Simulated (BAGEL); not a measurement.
# One shape, several levels: doublet [C5H8]+

Aim: a comparison of 3 runs (UHF/3-21G, ROHF/6-31G*, ROHF/cc-pVDZ) of doublet [C5H8]+. 

The calculation is run with BAGEL 1.2.2.

### Step 1. Starting point

The species is [C5H8]+ (13 atoms), meant as a doublet with charge +1. SMILES of the parent species: `C1CC2CC12`. The shape is that of a PBE0-D4/def2-TZVP optimisation. That shape belongs to the parent species and isn't relaxed for this state.

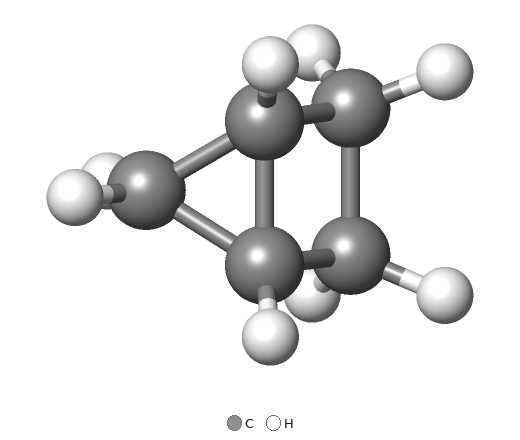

Viewed from a chosen angle; carbon grey, hydrogen white.

### Step 2. A single-point energy at UHF/3-21G (density fitting with cc-pvqz-jkfit) (run 1)

File job.json:

```json
{ "bagel" : [

{
  "title" : "molecule",
  "basis" : "3-21g",
  "df_basis" : "cc-pvqz-jkfit",
  "angstrom" : true,
  "geometry" : [
    { "atom" : "C", "xyz" : [   -0.795730,    0.701410,   -0.647570 ] },
    { "atom" : "C", "xyz" : [   -0.913310,   -0.799570,   -0.266570 ] },
    { "atom" : "C", "xyz" : [    0.189090,   -0.607760,    0.765970 ] },
    { "atom" : "C", "xyz" : [    1.419840,   -0.085020,    0.103220 ] },
    { "atom" : "C", "xyz" : [    0.304310,    0.863190,    0.392610 ] },
    { "atom" : "H", "xyz" : [   -0.513080,    0.933420,   -1.678310 ] },
    { "atom" : "H", "xyz" : [   -1.702620,    1.254840,   -0.402210 ] },
    { "atom" : "H", "xyz" : [   -1.881680,   -1.030970,    0.178010 ] },
    { "atom" : "H", "xyz" : [   -0.706150,   -1.531140,   -1.052730 ] },
    { "atom" : "H", "xyz" : [    0.223940,   -1.064500,    1.747000 ] },
    { "atom" : "H", "xyz" : [    2.288750,    0.009560,    0.743960 ] },
    { "atom" : "H", "xyz" : [    1.644610,   -0.363270,   -0.923660 ] },
    { "atom" : "H", "xyz" : [    0.442030,    1.719820,    1.040270 ] }
  ]
},
{ "title" : "uhf", "charge" : 1, "nopen" : 1 },
{ "title" : "print", "file" : "orbitals.molden", "orbitals" : true }

]}
```

Command:

```console
BAGEL_NUM_THREADS=1 BAGEL job.json > job.out
```

What it wrote:

```text
* using 1 threads per process

  ===============================================================
  ===============================================================

  *** Geometry ***

  { "atom" : "C", "xyz" : [     -1.503712,      1.325473,     -1.223730 ] },
  { "atom" : "C", "xyz" : [     -1.725906,     -1.510968,     -0.503744 ] },
  { "atom" : "C", "xyz" : [      0.357328,     -1.148500,      1.447474 ] },
  { "atom" : "C", "xyz" : [      2.683109,     -0.160665,      0.195058 ] },
  { "atom" : "C", "xyz" : [      0.575063,      1.631193,      0.741925 ] },
  { "atom" : "H", "xyz" : [     -0.969581,      1.763908,     -3.171546 ] },
[... 5 lines of this table left out ...]
  { "atom" : "H", "xyz" : [      3.107862,     -0.686481,     -1.745464 ] },
  { "atom" : "H", "xyz" : [      0.835316,      3.249989,      1.965825 ] },

  Number of auxiliary basis functions:      938

  Since a DF basis is specified, we compute 2- and 3-index integrals:
    o Being stored without compression. Storage requirement is 0.028 GB

  Number of basis functions:       61
  Number of electrons      :       38

    * METHOD: MOLECULE                             1.25

  *** Open-shell HF ***

  === Nuclear Repulsion ===
   176.8947492084

      * DIIS with orbital gradients will be used.

  === UHF iteration (3-21g) ===
      0       -192.42594249          0.02808153           0.19
      1       -192.50277475          0.00882146           0.18
      2       -192.51066003          0.00378890           0.23
      3       -192.51256675          0.00152283           0.20
      4       -192.51355684          0.00066817           0.19
      5       -192.51402784          0.00020489           0.21
[... 11 lines of this table left out ...]
     17       -192.51409827          0.00000001           0.24
     18       -192.51409827          0.00000001           0.22
    * SCF iteration converged.

    * S^2 (UHF) is 0.7702

    * Permanent dipole moment:
           (   -0.279647,    -0.069894,    -0.361645) a.u.

    * METHOD: UHF                                  4.19

    * METHOD: PRINT                                0.01

  ===============================================================
```

Run time: 6 s. Hardware: 1 thread of Intel Xeon 6975P-C (Granite Rapids), shared host; peak memory 0.15 GiB.

### Step 3. The energy at ROHF/6-31G(d) (density fitting with cc-pvqz-jkfit, spherical functions) (run 2)

File input.json:

```json
{ "bagel" : [

{
  "title" : "molecule",
  "basis" : "6-31gs.json",
  "df_basis" : "cc-pvqz-jkfit",
  "angstrom" : true,
  "geometry" : [
    { "atom" : "C", "xyz" : [   -0.795730,    0.701410,   -0.647570 ] },
    { "atom" : "C", "xyz" : [   -0.913310,   -0.799570,   -0.266570 ] },
    { "atom" : "C", "xyz" : [    0.189090,   -0.607760,    0.765970 ] },
    { "atom" : "C", "xyz" : [    1.419840,   -0.085020,    0.103220 ] },
    { "atom" : "C", "xyz" : [    0.304310,    0.863190,    0.392610 ] },
    { "atom" : "H", "xyz" : [   -0.513080,    0.933420,   -1.678310 ] },
    { "atom" : "H", "xyz" : [   -1.702620,    1.254840,   -0.402210 ] },
    { "atom" : "H", "xyz" : [   -1.881680,   -1.030970,    0.178010 ] },
    { "atom" : "H", "xyz" : [   -0.706150,   -1.531140,   -1.052730 ] },
    { "atom" : "H", "xyz" : [    0.223940,   -1.064500,    1.747000 ] },
    { "atom" : "H", "xyz" : [    2.288750,    0.009560,    0.743960 ] },
    { "atom" : "H", "xyz" : [    1.644610,   -0.363270,   -0.923660 ] },
    { "atom" : "H", "xyz" : [    0.442030,    1.719820,    1.040270 ] }
  ]
},
{
  "title" : "rohf",
  "charge" : 1,
  "nopen" : 1
},
{
  "title" : "print",
  "file" : "orbitals.molden",
  "orbitals" : true
}

]}
```

The basis set 6-31G* is read from a file made from the Basis Set Exchange's data (not shown).

Command:

```console
BAGEL_NUM_THREADS=1 BAGEL input.json > input.out
```

What it wrote:

```text
* using 1 threads per process

  ===============================================================
  ===============================================================

  *** Geometry ***

  { "atom" : "C", "xyz" : [     -1.503712,      1.325473,     -1.223730 ] },
  { "atom" : "C", "xyz" : [     -1.725906,     -1.510968,     -0.503744 ] },
  { "atom" : "C", "xyz" : [      0.357328,     -1.148500,      1.447474 ] },
  { "atom" : "C", "xyz" : [      2.683109,     -0.160665,      0.195058 ] },
  { "atom" : "C", "xyz" : [      0.575063,      1.631193,      0.741925 ] },
  { "atom" : "H", "xyz" : [     -0.969581,      1.763908,     -3.171546 ] },
[... 5 lines of this table left out ...]
  { "atom" : "H", "xyz" : [      3.107862,     -0.686481,     -1.745464 ] },
  { "atom" : "H", "xyz" : [      0.835316,      3.249989,      1.965825 ] },

  Number of auxiliary basis functions:      938

  Since a DF basis is specified, we compute 2- and 3-index integrals:
    o Being stored without compression. Storage requirement is 0.055 GB

  Number of basis functions:       86
  Number of electrons      :       38

    * METHOD: MOLECULE                             1.45

  *** Open-shell HF ***

  === Nuclear Repulsion ===
   176.8947492084

      * DIIS with orbital gradients will be used.

  === ROHF iteration (6-31gs.json) ===
      0       -193.50104551          0.02491090           0.36
      1       -193.59614102          0.00730643           0.37
      2       -193.60532189          0.00310488           0.36
      3       -193.60736822          0.00139706           0.36
      4       -193.60819341          0.00057393           0.28
      5       -193.60851660          0.00026608           0.30
[... 11 lines of this table left out ...]
     17       -193.60864548          0.00000002           0.25
     18       -193.60864548          0.00000001           0.25
    * SCF iteration converged.

    * S^2 (ROHF) is 0.7500

    * Permanent dipole moment:
           (   -0.252525,    -0.073662,    -0.368100) a.u.

    * METHOD: ROHF                                 6.04

    * METHOD: PRINT                                0.01

  ===============================================================
```

Wall time 8.1 s (1 thread of Intel Xeon 6975P-C (Granite Rapids), shared host); peak memory 0.2 GiB.

### Step 4. A single-point energy at ROHF/cc-pVDZ (density fitting with cc-pvqz-jkfit) (run 3)

File calc.json:

```json
{ "bagel" : [

{
  "title" : "molecule",
  "basis" : "cc-pvdz.json",
  "df_basis" : "cc-pvqz-jkfit",
  "angstrom" : true,
  "geometry" : [
    { "atom" : "C", "xyz" : [      -0.795730,       0.701410,      -0.647570 ] },
    { "atom" : "C", "xyz" : [      -0.913310,      -0.799570,      -0.266570 ] },
    { "atom" : "C", "xyz" : [       0.189090,      -0.607760,       0.765970 ] },
    { "atom" : "C", "xyz" : [       1.419840,      -0.085020,       0.103220 ] },
    { "atom" : "C", "xyz" : [       0.304310,       0.863190,       0.392610 ] },
    { "atom" : "H", "xyz" : [      -0.513080,       0.933420,      -1.678310 ] },
    { "atom" : "H", "xyz" : [      -1.702620,       1.254840,      -0.402210 ] },
    { "atom" : "H", "xyz" : [      -1.881680,      -1.030970,       0.178010 ] },
    { "atom" : "H", "xyz" : [      -0.706150,      -1.531140,      -1.052730 ] },
    { "atom" : "H", "xyz" : [       0.223940,      -1.064500,       1.747000 ] },
    { "atom" : "H", "xyz" : [       2.288750,       0.009560,       0.743960 ] },
    { "atom" : "H", "xyz" : [       1.644610,      -0.363270,      -0.923660 ] },
    { "atom" : "H", "xyz" : [       0.442030,       1.719820,       1.040270 ] }
  ]
},

{
  "title" : "rohf",
  "charge" : 1,
  "nopen" : 1
},

{
  "title" : "print",
  "file" : "orbitals.molden",
  "orbitals" : true
}

]}
```

The basis set cc-pVDZ is read from a file made from the Basis Set Exchange's data (not shown).

Command:

```console
BAGEL_NUM_THREADS=1 BAGEL calc.json > calc.out
```

What it wrote:

```text
* using 1 threads per process

  ===============================================================
  ===============================================================

  *** Geometry ***

  { "atom" : "C", "xyz" : [     -1.503712,      1.325473,     -1.223730 ] },
  { "atom" : "C", "xyz" : [     -1.725906,     -1.510968,     -0.503744 ] },
  { "atom" : "C", "xyz" : [      0.357328,     -1.148500,      1.447474 ] },
  { "atom" : "C", "xyz" : [      2.683109,     -0.160665,      0.195058 ] },
  { "atom" : "C", "xyz" : [      0.575063,      1.631193,      0.741925 ] },
  { "atom" : "H", "xyz" : [     -0.969581,      1.763908,     -3.171546 ] },
[... 5 lines of this table left out ...]
  { "atom" : "H", "xyz" : [      3.107862,     -0.686481,     -1.745464 ] },
  { "atom" : "H", "xyz" : [      0.835316,      3.249989,      1.965825 ] },

  Number of auxiliary basis functions:      938

  Since a DF basis is specified, we compute 2- and 3-index integrals:
    o Being stored without compression. Storage requirement is 0.091 GB

  Number of basis functions:      110
  Number of electrons      :       38

    * METHOD: MOLECULE                             1.70

  *** Open-shell HF ***

  === Nuclear Repulsion ===
   176.8947492084

      * DIIS with orbital gradients will be used.

  === ROHF iteration (cc-pvdz.json) ===
      0       -193.48255891          0.02010123           0.43
      1       -193.60466710          0.00732077           0.44
      2       -193.61735562          0.00330937           0.45
      3       -193.62009830          0.00121855           0.47
      4       -193.62106902          0.00047374           0.43
      5       -193.62140098          0.00024012           0.35
[... 11 lines of this table left out ...]
     17       -193.62155753          0.00000001           0.49
     18       -193.62155753          0.00000001           0.49
    * SCF iteration converged.

    * S^2 (ROHF) is 0.7500

    * Permanent dipole moment:
           (   -0.245032,    -0.071563,    -0.357521) a.u.

    * METHOD: ROHF                                 9.41

    * METHOD: PRINT                                0.02

  ===============================================================
```

Run time: 12 s. Hardware: 1 thread of Intel Xeon 6975P-C (Granite Rapids), shared host; peak memory 0.26 GiB.

### Step 5. The series

```tsv
run	level	energy (Eh)	⟨S²⟩	wall time
1	UHF/3-21G (density fitting with cc-pvqz-jkfit)	-192.514098	0.770	6 s
2	ROHF/6-31G* (density fitting with cc-pvqz-jkfit, spherical functions)	-193.608645	0.750	8.1 s
3	ROHF/cc-pVDZ (density fitting with cc-pvqz-jkfit)	-193.621558	0.750	12 s
```

### Step 6. Results

| quantity | value |
| --- | --- |
| run 3: total energy | -193.62156 Eh |
| run 3: ⟨S²⟩ | 0.750 |

What this shows: Over the runs the total energy spans 30.136 eV. All runs together took 26 s, the longest 12 s.
